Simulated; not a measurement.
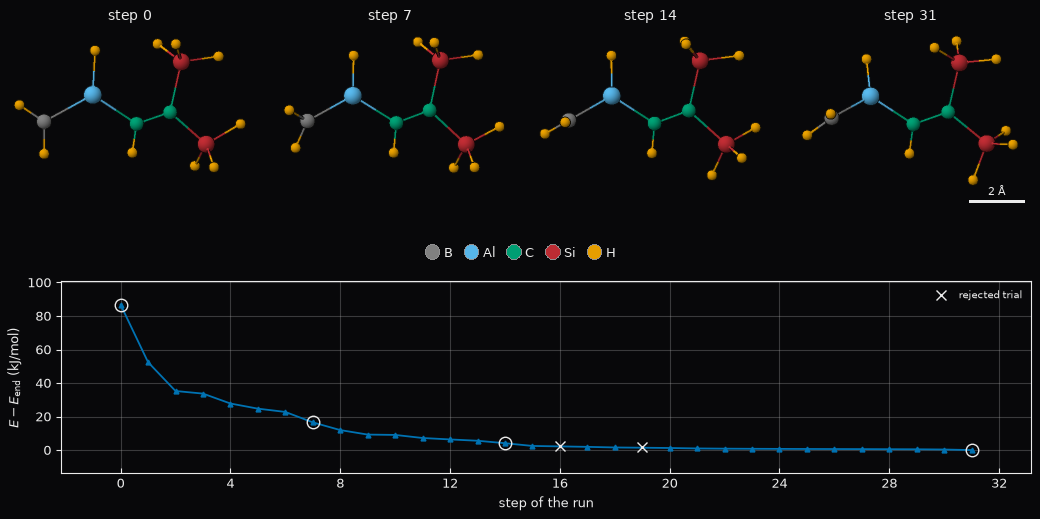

Frames of a relaxation of C$_{2}$H$_{10}$AlBSi$_{2}$, marked on the history of the run. A ball-and-stick model, seen at a tilt.

The run was meant to prepare an end point of a later path (hydrogen shift) calculation, from a guessed geometry; whether the relaxed structure still is that end point isn't judged here.

Method: UKS r2SCAN-D4/STO-3G.

The input:
```yaml
crystal:
  periodic: [false, false, false]
  atoms:
    - { symbol: B, position_ang: [0.984, -3.7094, -0.7569] }
    - { symbol: Al, position_ang: [0.0981, -2.0492, 0.2022] }
    - { symbol: C, position_ang: [0.3302, -0.2116, -0.5429] }
    - { symbol: C, position_ang: [-0.0353, 0.9501, -0.0252] }
    - { symbol: Si, position_ang: [0.273, 2.5205, -0.9079] }
    - { symbol: Si, position_ang: [-1.1375, 1.0565, 1.5214] }
    - { symbol: H, position_ang: [1.591, -3.4969, -1.7509] }
    - { symbol: H, position_ang: [0.8225, -4.7369, -0.3457] }
    - { symbol: H, position_ang: [-0.7446, -2.2508, 1.5785] }
    - { symbol: H, position_ang: [0.9604, -0.1934, -1.4138] }
    - { symbol: H, position_ang: [-0.2759, 2.4732, -2.2368] }
    - { symbol: H, position_ang: [1.7478, 2.7207, -0.9293] }
    - { symbol: H, position_ang: [-0.3834, 3.6889, -0.1927] }
    - { symbol: H, position_ang: [-0.3973, 0.5054, 2.6699] }
    - { symbol: H, position_ang: [-1.4965, 2.4221, 1.8155] }
    - { symbol: H, position_ang: [-2.3594, 0.2882, 1.359] }
magnetization:
  spin_polarized: true
basis:
  gaussian: { orbitals: STO-3G }
hamiltonian:
  xc: r2scan
  dispersion: d4
relax:
  f_tol: 0.02
  max_steps: 50
output:
  orbitals: {}
```

Command:
```bash
dft run input.yaml --threads 1 --pin off --max-ram 2048MiB --backend cpu --events-out ev --progress --plain --runs-dir out
```

Question: What happens along the run?

Answer: The run was cut off at its time limit before the relaxation converged, so the last structure is only a point on the way. After 29 accepted moves (31 points after the start) the energy has fallen by 86.7 kJ/mol. The largest force component goes from 3.3 to 0.09 eV/Å. The line search rejected the trial steps at points 16, 19 of the run, counted from 0. The forces were under the threshold at step 24 (counted from 0), but the run went on from there. H8 moves most after the best rigid fit: 1.60 Å. By element the largest moves are H 1.60 Å, Al 0.45 Å, Si 0.38 Å, B 0.36 Å, C 0.35 Å. Among the contacts that change: Al2–H9 1.626 → 1.507 Å, Al2–Si6 3.593 → 3.480 Å, B1–Al2 2.112 → 2.014 Å, Al2–C3 1.996 → 1.917 Å. Among the angles between lasting bonds that change: H7–B1–H8 123.2° → 113.7°, Al2–B1–H7 117.1° → 122.4°, Al2–C3–H10 112.7° → 117.0°. Among other motions, groups turn about B1–Al2 by about 90°, C4–Si5 by about 55°, Al2–C3 by about 40°. From step 0 to 7: H8 moves most (0.74 Å), energy −70.2 kJ/mol. From step 7 to 14: H8 moves most (0.79 Å), energy −12.4 kJ/mol. From step 14 to 31: H15 moves most (0.79 Å), energy −4.10 kJ/mol.

| step | E − E(0), kJ/mol | largest force component, eV/Å | note |
| --- | --- | --- | --- |
| 0 | 0.00 | 3.3472 |  |
| 1 | -34.30 | 1.4522 |  |
| 2 | -51.49 | 1.1212 |  |
| 3 | -53.04 | 1.1637 |  |
| 4 | -58.95 | 0.4073 |  |
| 5 | -62.02 | 0.2578 |  |
| 6 | -63.97 | 0.6672 |  |
| 7 | -70.20 | 0.7060 |  |
| 8 | -74.80 | 0.2719 |  |
| 9 | -77.49 | 0.1907 |  |
| 10 | -77.69 | 0.4197 |  |
| 11 | -79.53 | 0.3820 |  |
| 12 | -80.39 | 0.3029 |  |
| 13 | -81.16 | 0.2121 |  |
| 14 | -82.63 | 0.2690 |  |
| 16 | -84.09 | 0.3880 | rejected |
| 17 | -84.81 | 0.1140 |  |
| 18 | -85.17 | 0.1361 |  |
| 19 | -85.08 | 0.2201 | rejected |
| 20 | -85.49 | 0.0701 |  |
| 21 | -85.76 | 0.0505 |  |
| 22 | -85.90 | 0.1046 |  |
| 23 | -85.97 | 0.0737 |  |
| 24 | -86.03 | 0.0182 |  |
| 25 | -86.08 | 0.0162 |  |
| 27 | -86.16 | 0.0331 |  |
| 28 | -86.22 | 0.0600 |  |
| 29 | -86.26 | 0.1406 |  |
| 30 | -86.39 | 0.1162 |  |
| 31 | -86.73 | 0.0896 |  |

Limits of the set-up: STO-3G is a minimal basis, so the numbers are rough.

Run time: the r2SCAN-D4/STO-3G relaxation behind this (16 atoms in its input) was stopped at its time limit after 13 min of wall time on one thread (processor not recorded). The program was a development build.
